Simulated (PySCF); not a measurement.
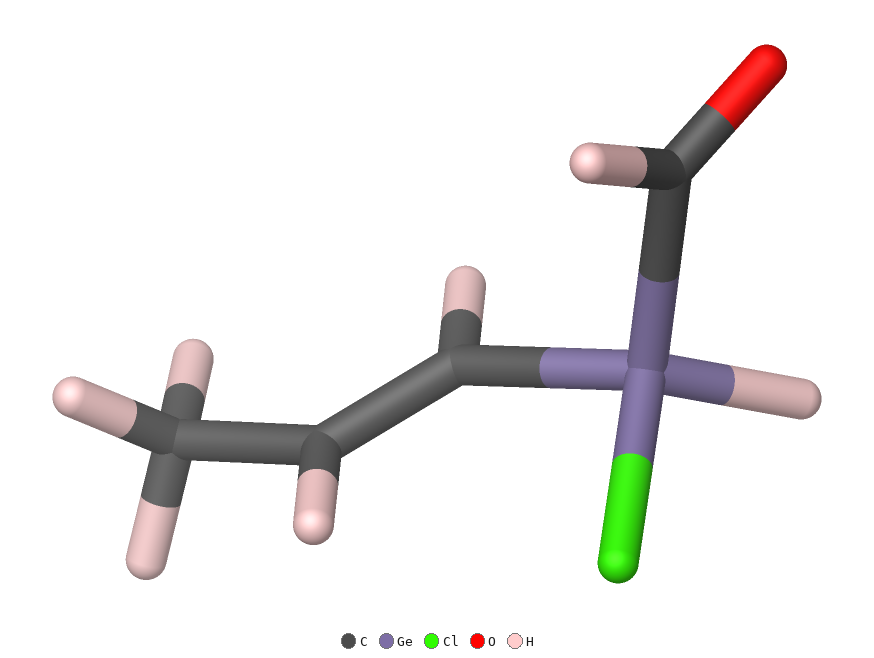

The geometry was computed by an optimisation with GFN2-xTB. No frequency run is at hand to confirm it as a minimum. Properties computed with PBE0/def2-SVPD, gas phase (PySCF 2.14.0). Excitations: vertical, linear response.

### What is the LUMO energy (Kohn–Sham orbital)?

−1.82 eV.

### Estimate the HOMO energy (Kohn–Sham orbital).

−7.11 eV.

### Give the mean static polarisability at this level.

98.0 bohr³.

### Estimate the brightest of the 8 lowest singlets.

6.04 eV.

The geometry is semi-empirical. Around Ge such bond lengths and angles can be off by a tenth of an ångström or more and by several degrees, and values that hang on the shape move with them.

Timing: the TDDFT PBE0/def2-SVPD run behind this (14 atoms in its input) took 60 s (wall time) on one thread of Arm Neoverse V2, with a peak memory of 0.87 GiB. The host was shared with other jobs.
